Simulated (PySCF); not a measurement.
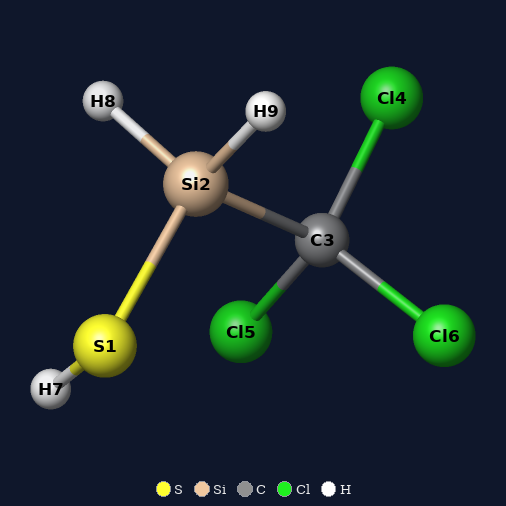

The geometry was computed by an optimisation with PBE0-D3(BJ)/def2-SVP. No frequency run is at hand to confirm it as a minimum.

Give the bond lengths.

```
  bond  length (Å)   order
S1–Si2       2.129  single
 S1–H7       1.352  single
Si2–C3       1.923  single
Si2–H8       1.488  single
Si2–H9       1.485  single
C3–Cl4       1.783  single
C3–Cl5       1.786  single
C3–Cl6       1.771  single
```

The PBE0-D3(BJ)/def2-SVP geometry optimisation behind this (9 atoms in its input) took 49 s of wall time on one thread of Arm Neoverse V2, with a peak memory of 0.52 GiB. The host was shared with other jobs, which can slow a run.
